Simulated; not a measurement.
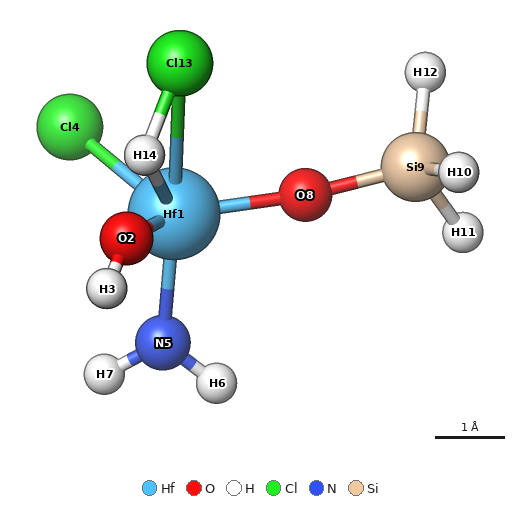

The starting structure (ball-and-stick view, seen at a tilt; atoms are numbered from 1 in the order of the input). Sticks mark near contacts.

**Molecular dynamics of HfSiNH7Cl2O2 (part 1 of 3)**

HfSiNH7Cl2O2, computed with RHF/def2-SVP.

It belongs to a series of runs on one base structure; here: dynamics from the highest image of the converged band. Figures and captions count atoms from 1; the log counts them from 0 in places.

**The program's output**
```
Engine: dft, aarch64-unknown-linux-gnu
Functional definition: HF
  exchange = exact_x
  correlation = 0
1682 factors; integrals over basis functions are off by at most 4.8e-4 eV
mean field evaluation 1: about -39814.4825 eV, gradient 5.9e1 eV
mean field evaluation 2: about -39814.5997 eV, gradient 5.9e1 eV
mean field evaluation 4: about -39821.6842 eV, gradient 4.2e0 eV
mean field evaluation 8: about -39821.7623 eV, gradient 4.3e-1 eV
mean field -39821.76293825 eV, -1463.4227958204 hartree, gradient 1.6e-5 eV, S^2 0.000000; 0 other end points of the search recorded, 0 dependent functions left out
the calculation of the forces begins
reference -39821.76293825 eV, -1463.4227958204 hartree; 45, 45 occupied and 118, 118 virtual orbitals, 1682 factors
md step     0: t =     0.00 fs  T =   100.0 K  F+E_penalty+E_count = -39821.76293825 eV  E_kin = 0.155112 eV  conserved = -39821.60782625 eV  (37 SCF iters)
these checks for a lower state are left out or cut short: starts, cluster_reference, orbital_swaps, neighbouring_geometries, increment
1682 factors; integrals over basis functions are off by at most 4.7e-4 eV
mean field evaluation 16: about -39821.5572 eV, gradient 3.1e0 eV
mean field -39821.76097445 eV, -1463.4227236520 hartree, gradient 8.4e-6 eV, S^2 0.000000; 0 other end points of the search recorded, 0 dependent functions left out
the calculation of the forces begins
reference -39821.76097445 eV, -1463.4227236520 hartree; 45, 45 occupied and 118, 118 virtual orbitals, 1682 factors
md step     1: t =     0.50 fs  T =    98.8 K  F+E_penalty+E_count = -39821.76097445 eV  E_kin = 0.153200 eV  conserved = -39821.60777476 eV  (42 SCF iters)
[... from here on the SCF iterations and repeated set-up lines of each step are left out, up to the last step ...]
md step     2: t =     1.00 fs  T =    95.5 K  F+E_penalty+E_count = -39821.75583959 eV  E_kin = 0.148184 eV  conserved = -39821.60765513 eV  (42 SCF iters)
md step     3: t =     1.50 fs  T =    91.4 K  F+E_penalty+E_count = -39821.74935347 eV  E_kin = 0.141821 eV  conserved = -39821.60753293 eV  (42 SCF iters)
md step     4: t =     2.00 fs  T =    87.6 K  F+E_penalty+E_count = -39821.74338045 eV  E_kin = 0.135905 eV  conserved = -39821.60747520 eV  (42 SCF iters)
md step     5: t =     2.50 fs  T =    84.7 K  F+E_penalty+E_count = -39821.73881533 eV  E_kin = 0.131311 eV  conserved = -39821.60750461 eV  (42 SCF iters)
md step     6: t =     3.00 fs  T =    82.3 K  F+E_penalty+E_count = -39821.73524227 eV  E_kin = 0.127658 eV  conserved = -39821.60758442 eV  (42 SCF iters)
md step     7: t =     3.50 fs  T =    79.8 K  F+E_penalty+E_count = -39821.73147792 eV  E_kin = 0.123829 eV  conserved = -39821.60764922 eV  (42 SCF iters)
md step     8: t =     4.00 fs  T =    76.7 K  F+E_penalty+E_count = -39821.72655229 eV  E_kin = 0.118900 eV  conserved = -39821.60765276 eV  (41 SCF iters)
md step     9: t =     4.50 fs  T =    72.7 K  F+E_penalty+E_count = -39821.72042888 eV  E_kin = 0.112837 eV  conserved = -39821.60759145 eV  (41 SCF iters)
md step    10: t =     5.00 fs  T =    68.7 K  F+E_penalty+E_count = -39821.71406799 eV  E_kin = 0.106568 eV  conserved = -39821.60750004 eV  (41 SCF iters)
md step    11: t =     5.50 fs  T =    65.4 K  F+E_penalty+E_count = -39821.70889841 eV  E_kin = 0.101471 eV  conserved = -39821.60742697 eV  (41 SCF iters)
md step    12: t =     6.00 fs  T =    63.6 K  F+E_penalty+E_count = -39821.70606337 eV  E_kin = 0.098654 eV  conserved = -39821.60740955 eV  (41 SCF iters)
md step    13: t =     6.50 fs  T =    63.4 K  F+E_penalty+E_count = -39821.70583423 eV  E_kin = 0.098377 eV  conserved = -39821.60745766 eV  (42 SCF iters)
md step    14: t =     7.00 fs  T =    64.4 K  F+E_penalty+E_count = -39821.70745598 eV  E_kin = 0.099907 eV  conserved = -39821.60754907 eV  (41 SCF iters)
md step    15: t =     7.50 fs  T =    65.7 K  F+E_penalty+E_count = -39821.70950019 eV  E_kin = 0.101863 eV  conserved = -39821.60763726 eV  (41 SCF iters)
md step    16: t =     8.00 fs  T =    66.4 K  F+E_penalty+E_count = -39821.71059397 eV  E_kin = 0.102922 eV  conserved = -39821.60767238 eV  (30 SCF iters)
md step    17: t =     8.50 fs  T =    66.1 K  F+E_penalty+E_count = -39821.71019214 eV  E_kin = 0.102563 eV  conserved = -39821.60762886 eV  (30 SCF iters)
md step    18: t =     9.00 fs  T =    65.4 K  F+E_penalty+E_count = -39821.70896083 eV  E_kin = 0.101435 eV  conserved = -39821.60752542 eV  (37 SCF iters)
md step    19: t =     9.50 fs  T =    65.2 K  F+E_penalty+E_count = -39821.70848150 eV  E_kin = 0.101063 eV  conserved = -39821.60741870 eV  (40 SCF iters)
md step    20: t =    10.00 fs  T =    66.4 K  F+E_penalty+E_count = -39821.71039531 eV  E_kin = 0.103030 eV  conserved = -39821.60736579 eV  (41 SCF iters)
md step    21: t =    10.50 fs  T =    69.7 K  F+E_penalty+E_count = -39821.71554293 eV  E_kin = 0.108158 eV  conserved = -39821.60738521 eV  (41 SCF iters)
md step    22: t =    11.00 fs  T =    74.9 K  F+E_penalty+E_count = -39821.72368315 eV  E_kin = 0.116234 eV  conserved = -39821.60744870 eV  (40 SCF iters)
md step    23: t =    11.50 fs  T =    81.5 K  F+E_penalty+E_count = -39821.73391501 eV  E_kin = 0.126405 eV  conserved = -39821.60751025 eV  (40 SCF iters)
md step    24: t =    12.00 fs  T =    88.9 K  F+E_penalty+E_count = -39821.74538271 eV  E_kin = 0.137839 eV  conserved = -39821.60754353 eV  (41 SCF iters)
md step    25: t =    12.50 fs  T =    96.8 K  F+E_penalty+E_count = -39821.75770014 eV  E_kin = 0.150140 eV  conserved = -39821.60755986 eV  (41 SCF iters)
md step    26: t =    13.00 fs  T =   105.2 K  F+E_penalty+E_count = -39821.77081524 eV  E_kin = 0.163216 eV  conserved = -39821.60759900 eV  (41 SCF iters)
md step    27: t =    13.50 fs  T =   113.9 K  F+E_penalty+E_count = -39821.78443430 eV  E_kin = 0.176729 eV  conserved = -39821.60770540 eV  (41 SCF iters)
md step    28: t =    14.00 fs  T =   122.2 K  F+E_penalty+E_count = -39821.79738133 eV  E_kin = 0.189486 eV  conserved = -39821.60789561 eV  (41 SCF iters)
md step    29: t =    14.50 fs  T =   128.5 K  F+E_penalty+E_count = -39821.80737724 eV  E_kin = 0.199248 eV  conserved = -39821.60812903 eV  (41 SCF iters)
md step    30: t =    15.00 fs  T =   131.1 K  F+E_penalty+E_count = -39821.81167638 eV  E_kin = 0.203381 eV  conserved = -39821.60829498 eV  (40 SCF iters)
md step    31: t =    15.50 fs  T =   129.2 K  F+E_penalty+E_count = -39821.80870248 eV  E_kin = 0.200454 eV  conserved = -39821.60824882 eV  (41 SCF iters)
md step    32: t =    16.00 fs  T =   123.9 K  F+E_penalty+E_count = -39821.80008205 eV  E_kin = 0.192165 eV  conserved = -39821.60791675 eV  (41 SCF iters)
md step    33: t =    16.50 fs  T =   118.7 K  F+E_penalty+E_count = -39821.79151618 eV  E_kin = 0.184097 eV  conserved = -39821.60741889 eV  (40 SCF iters)
md step    34: t =    17.00 fs  T =   118.5 K  F+E_penalty+E_count = -39821.79082787 eV  E_kin = 0.183767 eV  conserved = -39821.60706039 eV  (40 SCF iters)
md step    35: t =    17.50 fs  T =   126.6 K  F+E_penalty+E_count = -39821.80346465 eV  E_kin = 0.196352 eV  conserved = -39821.60711256 eV  (42 SCF iters)
md step    36: t =    18.00 fs  T =   142.5 K  F+E_penalty+E_count = -39821.82860937 eV  E_kin = 0.221042 eV  conserved = -39821.60756764 eV  (41 SCF iters)
md step    37: t =    18.50 fs  T =   161.9 K  F+E_penalty+E_count = -39821.85931761 eV  E_kin = 0.251173 eV  conserved = -39821.60814472 eV  (41 SCF iters)
md step    38: t =    19.00 fs  T =   179.3 K  F+E_penalty+E_count = -39821.88662087 eV  E_kin = 0.278090 eV  conserved = -39821.60853119 eV  (41 SCF iters)
md step    39: t =    19.50 fs  T =   190.6 K  F+E_penalty+E_count = -39821.90422991 eV  E_kin = 0.295644 eV  conserved = -39821.60858634 eV  (41 SCF iters)
md step    40: t =    20.00 fs  T =   195.0 K  F+E_penalty+E_count = -39821.91083468 eV  E_kin = 0.302475 eV  conserved = -39821.60835997 eV  (42 SCF iters)
md step    41: t =    20.50 fs  T =   194.4 K  F+E_penalty+E_count = -39821.90956140 eV  E_kin = 0.301568 eV  conserved = -39821.60799326 eV  (42 SCF iters)
md step    42: t =    21.00 fs  T =   192.3 K  F+E_penalty+E_count = -39821.90590251 eV  E_kin = 0.298275 eV  conserved = -39821.60762741 eV  (42 SCF iters)
md step    43: t =    21.50 fs  T =   192.2 K  F+E_penalty+E_count = -39821.90551297 eV  E_kin = 0.298153 eV  conserved = -39821.60735985 eV  (41 SCF iters)
md step    44: t =    22.00 fs  T =   196.9 K  F+E_penalty+E_count = -39821.91260557 eV  E_kin = 0.305365 eV  conserved = -39821.60724037 eV  (42 SCF iters)
md step    45: t =    22.50 fs  T =   207.5 K  F+E_penalty+E_count = -39821.92908308 eV  E_kin = 0.321801 eV  conserved = -39821.60728231 eV  (41 SCF iters)
md step    46: t =    23.00 fs  T =   223.6 K  F+E_penalty+E_count = -39821.95428124 eV  E_kin = 0.346807 eV  conserved = -39821.60747379 eV  (41 SCF iters)
md step    47: t =    23.50 fs  T =   243.3 K  F+E_penalty+E_count = -39821.98516320 eV  E_kin = 0.377379 eV  conserved = -39821.60778382 eV  (40 SCF iters)
md step    48: t =    24.00 fs  T =   263.5 K  F+E_penalty+E_count = -39822.01685805 eV  E_kin = 0.408693 eV  conserved = -39821.60816500 eV  (41 SCF iters)
md step    49: t =    24.50 fs  T =   280.4 K  F+E_penalty+E_count = -39822.04350220 eV  E_kin = 0.434956 eV  conserved = -39821.60854595 eV  (41 SCF iters)
md step    50: t =    25.00 fs  T =   290.5 K  F+E_penalty+E_count = -39822.05946315 eV  E_kin = 0.450647 eV  conserved = -39821.60881636 eV  (40 SCF iters)
md step    51: t =    25.50 fs  T =   291.6 K  F+E_penalty+E_count = -39822.06111628 eV  E_kin = 0.452290 eV  conserved = -39821.60882659 eV  (40 SCF iters)
md step    52: t =    26.00 fs  T =   284.1 K  F+E_penalty+E_count = -39822.04907125 eV  E_kin = 0.440613 eV  conserved = -39821.60845781 eV  (40 SCF iters)
md step    53: t =    26.50 fs  T =   272.0 K  F+E_penalty+E_count = -39822.02970157 eV  E_kin = 0.421920 eV  conserved = -39821.60778162 eV  (41 SCF iters)
md step    54: t =    27.00 fs  T =   262.1 K  F+E_penalty+E_count = -39822.01372417 eV  E_kin = 0.406571 eV  conserved = -39821.60715302 eV  (41 SCF iters)
md step    55: t =    27.50 fs  T =   260.3 K  F+E_penalty+E_count = -39822.01077347 eV  E_kin = 0.403771 eV  conserved = -39821.60700220 eV  (42 SCF iters)
md step    56: t =    28.00 fs  T =   268.0 K  F+E_penalty+E_count = -39822.02314242 eV  E_kin = 0.415711 eV  conserved = -39821.60743175 eV  (42 SCF iters)
md step    57: t =    28.50 fs  T =   281.2 K  F+E_penalty+E_count = -39822.04430900 eV  E_kin = 0.436201 eV  conserved = -39821.60810813 eV  (40 SCF iters)
md step    58: t =    29.00 fs  T =   293.4 K  F+E_penalty+E_count = -39822.06373818 eV  E_kin = 0.455141 eV  conserved = -39821.60859699 eV  (40 SCF iters)
md step    59: t =    29.50 fs  T =   299.6 K  F+E_penalty+E_count = -39822.07335910 eV  E_kin = 0.464657 eV  conserved = -39821.60870206 eV  (40 SCF iters)
md step    60: t =    30.00 fs  T =   298.1 K  F+E_penalty+E_count = -39822.07080745 eV  E_kin = 0.462320 eV  conserved = -39821.60848751 eV  (40 SCF iters)
md step    61: t =    30.50 fs  T =   290.6 K  F+E_penalty+E_count = -39822.05879296 eV  E_kin = 0.450678 eV  conserved = -39821.60811495 eV  (40 SCF iters)
md step    62: t =    31.00 fs  T =   280.5 K  F+E_penalty+E_count = -39822.04278819 eV  E_kin = 0.435072 eV  conserved = -39821.60771569 eV  (42 SCF iters)
md step    63: t =    31.50 fs  T =   271.8 K  F+E_penalty+E_count = -39822.02895467 eV  E_kin = 0.421590 eV  conserved = -39821.60736497 eV  (42 SCF iters)
md step    64: t =    32.00 fs  T =   268.0 K  F+E_penalty+E_count = -39822.02282821 eV  E_kin = 0.415717 eV  conserved = -39821.60711152 eV  (42 SCF iters)
md step    65: t =    32.50 fs  T =   271.7 K  F+E_penalty+E_count = -39822.02841626 eV  E_kin = 0.421405 eV  conserved = -39821.60701162 eV  (42 SCF iters)
md step    66: t =    33.00 fs  T =   283.7 K  F+E_penalty+E_count = -39822.04724526 eV  E_kin = 0.440106 eV  conserved = -39821.60713919 eV  (42 SCF iters)
md step    67: t =    33.50 fs  T =   302.8 K  F+E_penalty+E_count = -39822.07725142 eV  E_kin = 0.469696 eV  conserved = -39821.60755530 eV  (41 SCF iters)
md step    68: t =    34.00 fs  T =   324.8 K  F+E_penalty+E_count = -39822.11199080 eV  E_kin = 0.503750 eV  conserved = -39821.60824081 eV  (41 SCF iters)
md step    69: t =    34.50 fs  T =   343.1 K  F+E_penalty+E_count = -39822.14120009 eV  E_kin = 0.532191 eV  conserved = -39821.60900892 eV  (41 SCF iters)
md step    70: t =    35.00 fs  T =   351.0 K  F+E_penalty+E_count = -39822.15393016 eV  E_kin = 0.544463 eV  conserved = -39821.60946750 eV  (41 SCF iters)
md step    71: t =    35.50 fs  T =   345.1 K  F+E_penalty+E_count = -39822.14453497 eV  E_kin = 0.535358 eV  conserved = -39821.60917696 eV  (41 SCF iters)
md step    72: t =    36.00 fs  T =   329.3 K  F+E_penalty+E_count = -39822.11883844 eV  E_kin = 0.510755 eV  conserved = -39821.60808300 eV  (41 SCF iters)
md step    73: t =    36.50 fs  T =   314.1 K  F+E_penalty+E_count = -39822.09413883 eV  E_kin = 0.487251 eV  conserved = -39821.60688743 eV  (41 SCF iters)
md step    74: t =    37.00 fs  T =   310.6 K  F+E_penalty+E_count = -39822.08846028 eV  E_kin = 0.481845 eV  conserved = -39821.60661504 eV  (42 SCF iters)
md step    75: t =    37.50 fs  T =   321.3 K  F+E_penalty+E_count = -39822.10587384 eV  E_kin = 0.498363 eV  conserved = -39821.60751044 eV  (42 SCF iters)
md step    76: t =    38.00 fs  T =   338.0 K  F+E_penalty+E_count = -39822.13307052 eV  E_kin = 0.524324 eV  conserved = -39821.60874668 eV  (41 SCF iters)
md step    77: t =    38.50 fs  T =   349.2 K  F+E_penalty+E_count = -39822.15110440 eV  E_kin = 0.541717 eV  conserved = -39821.60938718 eV  (41 SCF iters)
md step    78: t =    39.00 fs  T =   348.2 K  F+E_penalty+E_count = -39822.14930065 eV  E_kin = 0.540117 eV  conserved = -39821.60918354 eV  (41 SCF iters)
md step    79: t =    39.50 fs  T =   336.1 K  F+E_penalty+E_count = -39822.12971225 eV  E_kin = 0.521261 eV  conserved = -39821.60845144 eV  (41 SCF iters)
md step    80: t =    40.00 fs  T =   319.3 K  F+E_penalty+E_count = -39822.10296472 eV  E_kin = 0.495346 eV  conserved = -39821.60761864 eV  (41 SCF iters)
md step    81: t =    40.50 fs  T =   306.1 K  F+E_penalty+E_count = -39822.08178534 eV  E_kin = 0.474800 eV  conserved = -39821.60698572 eV  (42 SCF iters)
md step    82: t =    41.00 fs  T =   302.6 K  F+E_penalty+E_count = -39822.07608640 eV  E_kin = 0.469376 eV  conserved = -39821.60671089 eV  (42 SCF iters)
md step    83: t =    41.50 fs  T =   311.6 K  F+E_penalty+E_count = -39822.09020739 eV  E_kin = 0.483347 eV  conserved = -39821.60686036 eV  (42 SCF iters)
md step    84: t =    42.00 fs  T =   331.6 K  F+E_penalty+E_count = -39822.12175377 eV  E_kin = 0.514324 eV  conserved = -39821.60743021 eV  (42 SCF iters)
md step    85: t =    42.50 fs  T =   356.8 K  F+E_penalty+E_count = -39822.16176573 eV  E_kin = 0.553451 eV  conserved = -39821.60831471 eV  (41 SCF iters)
md step    86: t =    43.00 fs  T =   378.7 K  F+E_penalty+E_count = -39822.19667683 eV  E_kin = 0.587440 eV  conserved = -39821.60923684 eV  (41 SCF iters)
md step    87: t =    43.50 fs  T =   388.9 K  F+E_penalty+E_count = -39822.21295909 eV  E_kin = 0.603237 eV  conserved = -39821.60972245 eV  (41 SCF iters)
md step    88: t =    44.00 fs  T =   383.7 K  F+E_penalty+E_count = -39822.20447191 eV  E_kin = 0.595179 eV  conserved = -39821.60929301 eV  (40 SCF iters)
md step    89: t =    44.50 fs  T =   368.2 K  F+E_penalty+E_count = -39822.17916785 eV  E_kin = 0.571192 eV  conserved = -39821.60797618 eV  (41 SCF iters)
md step    90: t =    45.00 fs  T =   355.2 K  F+E_penalty+E_count = -39822.15770752 eV  E_kin = 0.551026 eV  conserved = -39821.60668147 eV  (41 SCF iters)
md step    91: t =    45.50 fs  T =   356.5 K  F+E_penalty+E_count = -39822.15957774 eV  E_kin = 0.553019 eV  conserved = -39821.60655904 eV  (41 SCF iters)
md step    92: t =    46.00 fs  T =   373.2 K  F+E_penalty+E_count = -39822.18659352 eV  E_kin = 0.578887 eV  conserved = -39821.60770642 eV  (41 SCF iters)
md step    93: t =    46.50 fs  T =   394.8 K  F+E_penalty+E_count = -39822.22151404 eV  E_kin = 0.612456 eV  conserved = -39821.60905791 eV  (41 SCF iters)
md step    94: t =    47.00 fs  T =   408.5 K  F+E_penalty+E_count = -39822.24325270 eV  E_kin = 0.633626 eV  conserved = -39821.60962627 eV  (41 SCF iters)
md step    95: t =    47.50 fs  T =   407.8 K  F+E_penalty+E_count = -39822.24178189 eV  E_kin = 0.632507 eV  conserved = -39821.60927533 eV  (41 SCF iters)
md step    96: t =    48.00 fs  T =   395.0 K  F+E_penalty+E_count = -39822.22112839 eV  E_kin = 0.612696 eV  conserved = -39821.60843219 eV  (41 SCF iters)
md step    97: t =    48.50 fs  T =   377.8 K  F+E_penalty+E_count = -39822.19353194 eV  E_kin = 0.585965 eV  conserved = -39821.60756720 eV  (41 SCF iters)
md step    98: t =    49.00 fs  T =   364.4 K  F+E_penalty+E_count = -39822.17221582 eV  E_kin = 0.565245 eV  conserved = -39821.60697105 eV  (42 SCF iters)
md step    99: t =    49.50 fs  T =   360.9 K  F+E_penalty+E_count = -39822.16654633 eV  E_kin = 0.559782 eV  conserved = -39821.60676469 eV  (42 SCF iters)
md step   100: t =    50.00 fs  T =   369.3 K  F+E_penalty+E_count = -39822.17982341 eV  E_kin = 0.572854 eV  conserved = -39821.60696907 eV  (41 SCF iters)
md step   101: t =    50.50 fs  T =   387.6 K  F+E_penalty+E_count = -39822.20882181 eV  E_kin = 0.601277 eV  conserved = -39821.60754454 eV  (42 SCF iters)
md step   102: t =    51.00 fs  T =   410.1 K  F+E_penalty+E_count = -39822.24453950 eV  E_kin = 0.636173 eV  conserved = -39821.60836682 eV  (41 SCF iters)
md step   103: t =    51.50 fs  T =   428.9 K  F+E_penalty+E_count = -39822.27447863 eV  E_kin = 0.665328 eV  conserved = -39821.60915024 eV  (41 SCF iters)
md step   104: t =    52.00 fs  T =   437.1 K  F+E_penalty+E_count = -39822.28740929 eV  E_kin = 0.677984 eV  conserved = -39821.60942527 eV  (41 SCF iters)
md step   105: t =    52.50 fs  T =   433.1 K  F+E_penalty+E_count = -39822.28052878 eV  E_kin = 0.671752 eV  conserved = -39821.60877696 eV  (41 SCF iters)
md step   106: t =    53.00 fs  T =   423.9 K  F+E_penalty+E_count = -39822.26499364 eV  E_kin = 0.657584 eV  conserved = -39821.60740959 eV  (41 SCF iters)
md step   107: t =    53.50 fs  T =   422.6 K  F+E_penalty+E_count = -39822.26187189 eV  E_kin = 0.655471 eV  conserved = -39821.60640045 eV  (42 SCF iters)
md step   108: t =    54.00 fs  T =   438.0 K  F+E_penalty+E_count = -39822.28609353 eV  E_kin = 0.679317 eV  conserved = -39821.60677650 eV  (42 SCF iters)
md step   109: t =    54.50 fs  T =   466.6 K  F+E_penalty+E_count = -39822.33201728 eV  E_kin = 0.723771 eV  conserved = -39821.60824653 eV  (41 SCF iters)
md step   110: t =    55.00 fs  T =   495.2 K  F+E_penalty+E_count = -39822.37763666 eV  E_kin = 0.768101 eV  conserved = -39821.60953615 eV  (41 SCF iters)
md step   111: t =    55.50 fs  T =   511.3 K  F+E_penalty+E_count = -39822.40286951 eV  E_kin = 0.793057 eV  conserved = -39821.60981246 eV  (40 SCF iters)
md step   112: t =    56.00 fs  T =   511.3 K  F+E_penalty+E_count = -39822.40235795 eV  E_kin = 0.793147 eV  conserved = -39821.60921068 eV  (41 SCF iters)
md step   113: t =    56.50 fs  T =   500.4 K  F+E_penalty+E_count = -39822.38446267 eV  E_kin = 0.776180 eV  conserved = -39821.60828291 eV  (41 SCF iters)
md step   114: t =    57.00 fs  T =   487.2 K  F+E_penalty+E_count = -39822.36316090 eV  E_kin = 0.755666 eV  conserved = -39821.60749524 eV  (41 SCF iters)
md step   115: t =    57.50 fs  T =   479.5 K  F+E_penalty+E_count = -39822.35077908 eV  E_kin = 0.743722 eV  conserved = -39821.60705707 eV  (41 SCF iters)
md step   116: t =    58.00 fs  T =   481.8 K  F+E_penalty+E_count = -39822.35433311 eV  E_kin = 0.747313 eV  conserved = -39821.60702016 eV  (41 SCF iters)
```

Cost: a run of the calculation behind this (14 atoms in its input) took 9 min on 4 threads of Arm Neoverse V1, with a peak memory of 0.52 GiB. The command was `dft run input.yaml --threads 4 --pin off --max-ram 5120MiB --backend cpu --events-out ev --progress --plain --runs-dir out`. The host was shared, so the time is rough. The program was a development build.
